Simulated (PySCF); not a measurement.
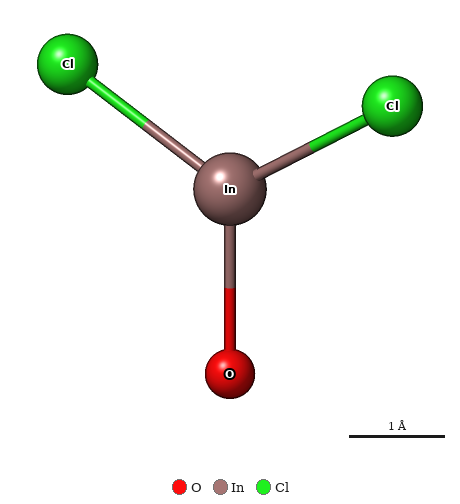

Fig. 1: The structure (ball-and-stick view, seen at a tilt). Sticks mark near contacts.

InCl$_{2}$O (charge −1): single-point calculation

System: InCl$_{2}$O, charge −1.
Method: CAM-B3LYP/def2-SVPD, RKS, core potentials def2-svp (PySCF 2.14.0).

The geometry is that of the parent species in another charge or spin state. The geometry comes from this level: PBE0-D4/def2-TZVP.

### Log
```
converged SCF energy = -1185.54417070119
E(CAM-B3LYP) = -1185.544170701
```

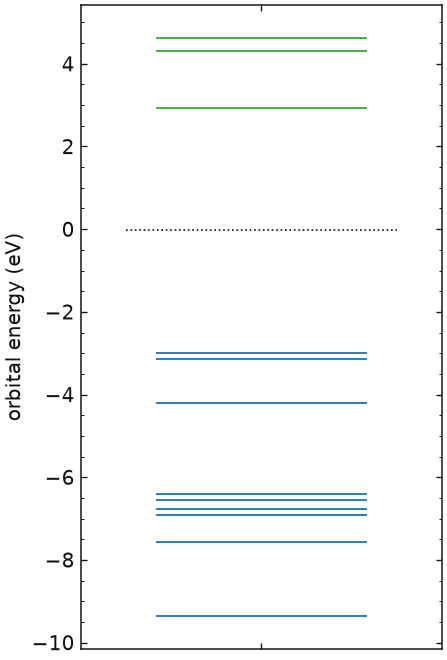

Fig. 2: Orbital energies near the frontier; the dotted line parts filled from empty levels, and levels within 0.02 eV of each other stand side by side. Highest filled −3.01 eV, lowest empty 2.94 eV, 5.95 eV apart.

The run was set up as follows.

### The input (input.py)
```python
from pyscf import gto, dft

molecule = gto.M(
    atom='''
O      1.145741     1.916182     3.151307
In     0.059904     0.030236     0.085794
Cl     1.401421    -4.053463    -0.469030
Cl    -2.502186     1.993094    -2.806621
''',
    spin=0,
    basis='def2-svpd',
    max_memory=1860,
    charge=-1,
    ecp={'In': 'def2-svp'},
    verbose=3,
    unit='bohr',
)

calc0 = dft.RKS(molecule)
calc0.xc = 'cam-b3lyp'
calc0.grids.level = 5
calc0.conv_tol = 1e-10
calc0.kernel()
if not calc0.converged:
    calc0 = calc0.newton().run(calc0.mo_coeff, calc0.mo_occ)

energy = calc0.e_tot
print('E(%s) = %.9f' % ('CAM-B3LYP', energy))
```

Launched with:
```bash
OMP_NUM_THREADS=1 python input.py
```

### Results in brief

```json
{"quantity": "outcome", "value": "converged"}
{"quantity": "total energy", "value": "−1185.544171 hartree"}
{"quantity": "basis functions", "value": "109"}
{"quantity": "HOMO", "value": "−3.01 eV"}
{"quantity": "LUMO", "value": "2.94 eV"}
{"quantity": "hardware", "value": "1 thread of Intel Xeon @ 2.70GHz, 189 GiB of memory available, shared host"}
{"quantity": "wall time", "value": "40 s"}
{"quantity": "peak memory", "value": "0.58 GiB"}
```

Also noted for this run: dipole of an ion depends on the origin.
